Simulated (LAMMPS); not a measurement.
# How 65SiO₂–29K₂O–6TiO₂ (mol %) glass is made in a simulation

93 atoms are held at 4000 K as a melt and then, over the shaded 74 ps, cooled to 300 K at 50 K/ps at fixed volume, with the pair potential of Pedone and co-workers (2006) in LAMMPS; after 10 ps more at zero pressure the cell has 2.52 g/cm³. Dots are single snapshots, and so few atoms make the temperature jump about.

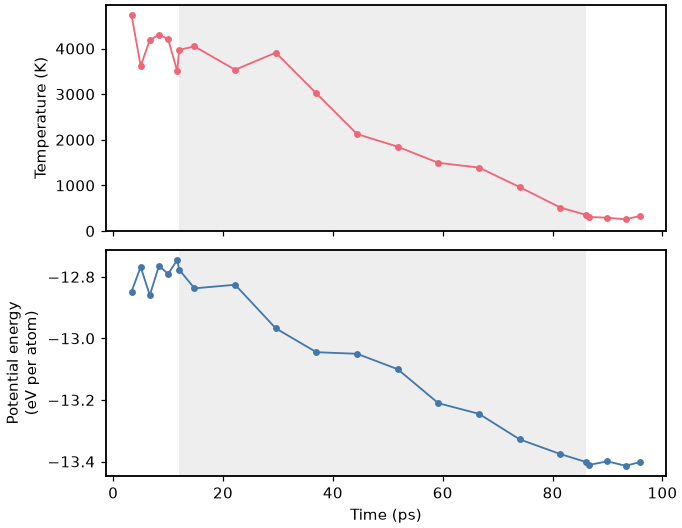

From the melt to the end the potential energy falls by 0.62 eV per atom. Atoms that swing about fixed places lose 3/2 k_B of it for each kelvin, 0.47 eV from the mean 3965 K of the melt to 293 K; the other 0.15 eV goes with the change of structure, and with the wider swings of a melt. 50 K/ps is 5 × 10¹³ K/s, many orders of magnitude faster than glass is made in practice.

Cost of the run (LAMMPS, preparing the cell, K18Ti2Si20O53, 93 atoms): 20 s of wall time on 1 thread of Arm Neoverse V1, shared host.
